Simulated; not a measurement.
# H6PbCNCl3 (CH3NH3PbCl3): band gap by G0W0 on PBEsol, part 2 of 3

Wanted: the gap of H6PbCNCl3 (CH3NH3PbCl3) with a many-body correction, and the time that it takes.

PBEsol, then G0W0 on it, plane waves, PAW. Known limits of the many-body steps: finite bands, screening cutoff and k mesh; no spin-orbit coupling in G0W0.

So far. Step 2 (Bands along the symmetry lines): Over mesh and path the gap is 2.425 eV, from k = (0.500, 0.500, 0.500) to k = (0.500, 0.500, 0.400). The least direct gap found is 2.442 eV, at k = (0.500, 0.500, 0.500). On the 4×4×4 mesh alone the same run gives 2.442 eV, so that mesh misses an edge of PBEsol: 2.442 − 2.425 = +0.017 eV.

The structure was built from a prototype and need not be the compound's stable phase.

## 3. One-shot GW

G0W0 replaces the xc potential by a self-energy built once from the orbitals of the start. Levels are corrected in the window of bands that the input names, at points of the mesh.

This step: G0W0 on PBEsol, plane waves, PAW.

Input file input.yaml:

```yaml
crystal:
  lattice:
    - [5.582027928, 0.0346817543, 0.0092765605]
    - [0.0346817543, 5.7106052944, -0.0110804417]
    - [0.0092765605, -0.0110804417, 5.5237935284]
  atoms:
    - { symbol: C, position: [0.8997534352, 0.9517575239, 0.999074878] }
    - { symbol: "N", position: [0.1380891441, 0.0603510891, 0.0010184688] }
    - { symbol: H, position: [0.9234559181, 0.7607875493, 0.9946526685] }
    - { symbol: H, position: [0.2371956657, 1.0138683877, 0.8468235856] }
    - { symbol: H, position: [0.8024549966, 0.0098064577, 0.8372042006] }
    - { symbol: H, position: [0.1304264579, 0.2421955577, 0.0044040272] }
    - { symbol: H, position: [0.801970655, 0.0041400868, 0.1637722649] }
    - { symbol: H, position: [0.2363759357, 1.0100344805, 0.1532891702] }
    - { symbol: Pb, position: [0.48373027, 0.4928763417, 0.4997650585] }
    - { symbol: Cl, position: [0.4179772021, 0.5440530184, -0.0003547467] }
    - { symbol: Cl, position: [0.437663249, -0.0126054413, 0.5008884755] }
    - { symbol: Cl, position: [-0.0196179633, 0.4218929459, 0.4991461978] }
kpoints:
  mp_grid: { grid: [4, 4, 4] }
hamiltonian:
  xc: pbesol
scf:
  occupations: { method: fixed }
gw:
  n_empty_bands: 734
  ecut_chi: 150.0
  qp_bands: [v4, c4]
  qp_kpoints: band_edges
  screening: { model: contour_deformation }
```

Started as:

```bash
dft run input.yaml --threads 3 --pin off --max-ram 92160MiB --backend cuda --events-out ev --progress --plain --runs-dir out --devices 1 --max-vram 13GiB  # rebuilt from the run's record
```

Numbers of over 12 decimals in the logs are rounded to 6 here.

The log of the run:

```text
GPUs: using 1 of 1 available (devices: 1).
[...]
GPU FFT provider: cuFFT
GPU libraries: cuBLAS 13.8.2, cuFFT 12.4.0, cuSOLVER 12.3.4
Crystal: 12 atoms, lattice volume = 176.073 Å³
Basis set: ecut = 420 eV, 3445 PW (Γ)
Bands: 37, of which v1, the nominal top of the filled ones, is band 25 counted from 1 (24 counted from 0)
Symmetry: 1 space group operations
[...]
k-points: 36 of 64 (time reversal used)
[...]
GPU buffer pool allocated for 64000 grid points (all kernels)
[...]
SCF iter   1: F=—  HF=-15663.794337 eV  |F-HF|=—  |Δ(HF+E_count)|=         —  Δρ=4.29e-3  dr2=3.21e-2  ethr=1.77e-3  ⟨swp⟩=4.9  Hψ=5084  notcnv=0  defer=356
[...]
SCF iter   7: F=-15663.787546 eV  HF=-15663.787545 eV  |F-HF|=3.94e-8  |Δ(HF+E_count)|=   7.86e-7  Δρ=2.96e-6  dr2=2.64e-8  ethr=2.00e-10  ⟨swp⟩=13.0  Hψ=8048  notcnv=0
SCF 1 converged in 7 iterations: F = -15663.787546 eV  dr2 = 2.64e-8
[...]
NSCF: frozen V_eff on 36 k-points
the band table was solved once the SCF had ended and its energy, with any forces and stress, was formed, with the checks that follow a solve (5699 applications of the Hamiltonian). They found nothing against the state; the energy, forces and stress were not computed again (output.eigenvalues in the input reference)
[...]
G₀W₀ screening: q 1/36
[... further progress lines ...]
SCF converged after 7 iterations
Free energy (F): -15663.787546 eV
[...]
Internal energy: -15663.787546 eV  (E = F + TS)
E sigma→0 (E₀):  -15663.787546 eV
Fermi energy:    2.677895 eV
[...]
--- Band table (eV; the first three rows and the last of 36) ---
  k-point 0: bands = [... 21 lower, 0.5051, 0.5942, 0.8405, 0.9284, 6.8967, 7.8440, 8.1513, 8.3885, ... 8 higher]
  k-point 1: bands = [... 21 lower, 0.4666, 0.6093, 0.8639, 0.9862, 7.1088, 7.5112, 7.7696, 8.4704, ... 8 higher]
  k-point 2: bands = [... 21 lower, 0.5914, 0.7566, 0.8690, 1.4305, 6.1358, 7.6362, 8.2937, 8.3752, ... 8 higher]
  k-point 35: bands = [... 21 lower, 0.6285, 1.0367, 1.0616, 2.6779, 5.1195, 5.1541, 5.4233, 8.4100, ... 8 higher]
--- G₀W₀: contour deformation, 6 samples at zero and on the imaginary axis and 2 off it, 64 q-points, 734 empty bands' worth ---
  eigenvalues of the whole cell's RPA ε∞ on this k-mesh (on a slab, of 1 + 4πα/V) = 3.8560, 3.9813, 4.1346; static W/v taken at q = 0 is 0.250516
  gw.qp_kpoints: band_edges: 19 of 36 stored k-points solved, in 1 pass; an edge of the gap read off the rows below is read off those points alone
    valence top: of the k-points left out ik 27 came nearest to being solved in a further pass, in band 25 (counted from 1, as in the quasiparticle table): it holds the edge there only if its correction is more favourable than any solved in that band by at least 0.832 eV; those differ by 0.489 eV
    conduction bottom: of the k-points left out ik 7 came nearest to being solved in a further pass, in band 26 (counted from 1, as in the quasiparticle table): it holds the edge there only if its correction is more favourable than any solved in that band by at least 0.638 eV; those differ by 0.072 eV
    ik  band        ε_KS         Σx   Σc(E_QP)       V_xc       Z   E_QP_lin       E_QP  E_QP is
     0    22      0.5051   -20.5352     3.0800   -16.1282  0.7418    -0.8687    -0.8220  root
     0    23      0.5942   -20.4736     3.0520   -16.1022  0.7408    -0.7720    -0.7252  root
     0    24      0.8405   -20.4144     3.1185   -15.9626  0.7371    -0.5424    -0.4929  root
     0    25      0.9284   -20.4617     3.1036   -16.0278  0.7372    -0.4515    -0.4019  root
     0    26      6.8967    -4.6751    -3.5878    -8.8468  0.8256     7.4854     7.4805  root
     0    27      7.8440    -6.5683    -3.8703   -11.0153  0.7896     8.4278     8.4207  root
     0    28      8.1513    -7.3439    -4.0570   -12.0559  0.7795     8.8170     8.8061  root
     0    29      8.3885    -6.2838    -3.9046   -10.8214  0.7911     9.0312     9.0215  root
     2    22      0.5914   -20.7555     3.0415   -16.3565  0.7470    -0.8125    -0.7661  root
     2    23      0.7566   -20.2872     3.0868   -15.8470  0.7407    -0.6468    -0.5968  root
     2    24      0.8690   -20.4088     3.1114   -15.9650  0.7371    -0.5134    -0.4633  root
     2    25      1.4305   -20.6404     1.9045   -17.7090  0.7604     0.3824     0.4036  root
     2    26      6.1358    -9.4702    -3.6279   -13.7420  0.7931     6.7868     6.7796  root
     2    27      7.6362    -8.1872    -4.0054   -12.8274  0.7750     8.2805     8.2711  root
     2    28      8.2937    -8.7375    -4.1983   -13.5983  0.7624     8.9701     8.9562  root
     2    29      8.3752    -4.8884    -3.7693    -9.3538  0.8162     9.0794     9.0712  root
     8    22      0.5017   -20.5347     2.9845   -16.2248  0.7457    -0.8686    -0.8237  root
     8    23      0.5689   -20.0374     3.0266   -15.6918  0.7394    -0.7992    -0.7500  root
     8    24      0.8527   -20.4511     3.0672   -16.0517  0.7399    -0.5276    -0.4795  root
     8    25      1.5381   -20.3235     1.8444   -17.4325  0.7629     0.4700     0.4915  root
     8    26      5.5166    -9.0057    -3.5089   -13.1161  0.7984     6.1238     6.1181  root
     8    27      6.9252    -9.0702    -3.8074   -13.5161  0.7835     7.5725     7.5636  root
     8    28      7.9148    -6.9644    -3.9394   -11.5845  0.7906     8.6058     8.5955  root
     8    29      8.4785    -6.3986    -4.0392   -11.2121  0.7952     9.2659     9.2528  root
     9    22      0.5203   -20.0171     3.0529   -15.6299  0.7410    -0.8632    -0.8139  root
     9    23      0.7788   -20.3109     3.0114   -15.9686  0.7416    -0.6005    -0.5521  root
     9    24      0.7939   -20.5751     3.0236   -16.1990  0.7448    -0.6055    -0.5586  root
     9    25      1.9781   -20.1165     1.3714   -17.8076  0.7712     1.0257     1.0407  root
     9    26      5.4194    -8.9311    -3.4827   -13.0009  0.7996     6.0118     6.0065  root
     9    27      5.6636    -8.8445    -3.5194   -12.9684  0.7997     6.2738     6.2681  root
     9    28      7.9612    -8.8532    -4.1028   -13.6140  0.7673     8.6318     8.6192  root
     9    29      8.7034    -5.6236    -4.0092   -10.5084  0.8109     9.5922     9.5790  root
    16    22      0.5389   -20.5007     3.0317   -16.1107  0.7460    -0.8667    -0.8194  root
    16    23      0.9183   -20.5112     3.0561   -16.1136  0.7415    -0.4708    -0.4232  root
    16    24      0.9359   -20.5776     3.0634   -16.1830  0.7402    -0.4431    -0.3953  root
    16    25      1.7349   -19.8626     1.4777   -17.4336  0.7679     0.7670     0.7837  root
    16    26      5.6130    -8.7727    -3.5055   -12.8774  0.8008     6.2177     6.2122  root
    16    27      6.5455    -9.0890    -3.7394   -13.4454  0.7871     7.1700     7.1625  root
    16    28      6.9187    -9.0327    -3.7688   -13.4249  0.7842     7.5507     7.5421  root
    16    29      8.4419    -5.4328    -3.9165   -10.1723  0.8136     9.2763     9.2649  root
[...]
34    26      5.2615    -8.5728    -3.4409   -12.5859  0.8032     5.8385     5.8337  root
    34    27      5.4000    -8.5456    -3.4530   -12.5774  0.8034     5.9839     5.9789  root
    34    28      6.6903    -8.7653    -3.7233   -13.0978  0.7886     7.3069     7.2994  root
    34    29      8.5624    -4.9877    -3.8864    -9.6640  0.8148     9.3627     9.3523  root
    35    22      0.6285   -20.6870     3.0327   -16.3139  0.7455    -0.7570    -0.7120  root
    35    23      1.0367   -20.7073     3.0518   -16.3268  0.7410    -0.3384    -0.2919  root
    35    24      1.0616   -20.7181     3.0525   -16.3298  0.7412    -0.3207    -0.2743  root
    35    25      2.6779   -19.6837     0.9018   -17.9410  0.7781     1.8266     1.8370  root
    35    26      5.1195    -8.4232    -3.4451   -12.4396  0.8043     5.6956     5.6909  root
    35    27      5.1541    -8.1026    -3.4432   -12.1201  0.8070     5.7332     5.7285  root
    35    28      5.4233    -8.5948    -3.4218   -12.5758  0.8042     5.9870     5.9824  root
    35    29      8.4100    -4.6337    -3.8315    -9.2502  0.8198     9.2047     9.1950  root
```

Wall time 2.9 min (1 × NVIDIA H100 80GB HBM3 (shared by 6 runs) with 3 threads of AMD EPYC 7R13 (Zen 3), shared host); peak memory 5.8 GiB.

This step gave:

* bands summed: 759
* RPA ε∞ on this mesh (eigenvalues): 3.856, 3.981, 4.135
* plane waves in the screening matrix: 741
* q-points in the mesh: 64
* G0W0 gap over the corrected points: 3.854 eV
* k of the valence top: -0.5, -0.5, -0.5
* k of the conduction bottom: -0.5, -0.5, -0.5
* starting gap on the mesh: 2.442 eV
* Z at the valence top: 0.7781
* Z at the conduction bottom: 0.8043
* least direct G0W0 gap over the corrected points: 3.854 eV

Over 19 of 36 irreducible mesh points the G0W0 gap is 3.854 eV, direct, at k = (-0.500, -0.500, -0.500). The PBEsol gap of this run on the mesh is 2.442 eV. The two states that bound the G0W0 gap lie that far apart at the start, so the correction of the gap is 3.854 − 2.442 = +1.412 eV.

Labels follow the order of the start: v1 is the top filled band, c1 the lowest empty one; levels that stay degenerate share a row, the window can cut a multiplet, doubted levels are not marked in this list, bands outside the window were not corrected, and the list may be a part of the corrected levels. Levels before and after the correction, in eV, zero at the valence-band top of each column:

```
           conduction bottom  valence top
Kohn-Sham               2.44         0.00
     G0W0               3.85         0.00
```

```
                         level  occupation  energy (eV)
Kohn-Sham  (-0.5 -0.5 -0.5) v4           2       -2.049
Kohn-Sham  (-0.5 -0.5 -0.5) v3           2       -1.641
Kohn-Sham  (-0.5 -0.5 -0.5) v2           2       -1.616
Kohn-Sham  (-0.5 -0.5 -0.5) v1           2        0.000
Kohn-Sham  (-0.5 -0.5 -0.5) c1           0        2.442
Kohn-Sham  (-0.5 -0.5 -0.5) c2           0        2.476
Kohn-Sham  (-0.5 -0.5 -0.5) c3           0        2.745
Kohn-Sham  (-0.5 -0.5 -0.5) c4           0        5.732
     G0W0  (-0.5 -0.5 -0.5) v4           2       -2.549
     G0W0  (-0.5 -0.5 -0.5) v3           2       -2.129
     G0W0  (-0.5 -0.5 -0.5) v2           2       -2.111
     G0W0  (-0.5 -0.5 -0.5) v1           2        0.000
     G0W0  (-0.5 -0.5 -0.5) c1           0        3.854
     G0W0  (-0.5 -0.5 -0.5) c2           0        3.891
     G0W0  (-0.5 -0.5 -0.5) c3           0        4.145
     G0W0  (-0.5 -0.5 -0.5) c4           0        7.358
```

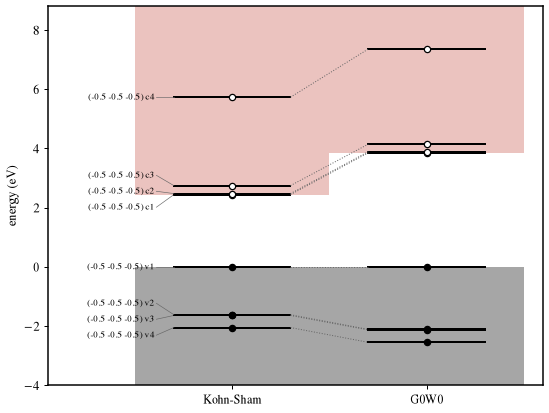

Levels before and after the correction. Shaded: valence and conduction bands. Filled marks are occupied levels, open marks empty ones.

The parts of the quasiparticle energy for the two states that bound the G0W0 gap, in eV on the run's own scale (QP = start + Σx + Σc − Vxc, with Σc at the quasiparticle energy):

```
             edge                         k  band  start       Σx      Σc      Vxc      Z     QP
      valence top  (-0.500, -0.500, -0.500)    25  2.678  −19.684   0.902  −17.941  0.778  1.837
conduction bottom  (-0.500, -0.500, -0.500)    26  5.120   −8.423  −3.445  −12.440  0.804  5.691
```

(Continued in part 3 of 3.)

[Paths, hosts, dates, memory and timing lines, banners, echoed tables and standing remarks are left out of the program output.]

[Logs are printed without paths, hosts, clocks, repeated set-up lines and the standing remarks that a program may print on its own settings, such as how far it seeks lower states.]

[Runs of the session that timed out or met a known fault of the program may be left out.]

[Cells called generated may have been cut or substituted from an entry of the Crystallography Open Database or the Materials Project.]

[Hosts, paths, dates, database ids (printed as entryN), source tags and the programs' standing remarks are cut or masked in the printed files.]

[Where an RPA ε∞ is given, it is that of the G0W0 mesh and is not shown converged in it. Names of k-points follow the symmetry that the program found, which can be lower than the space group named. Band edges on a path are those of the sampled points; other points can move an edge, and change direct to indirect where valleys lie close.]

[Hybrid gaps are those of their k-mesh and are not shown converged in it.]
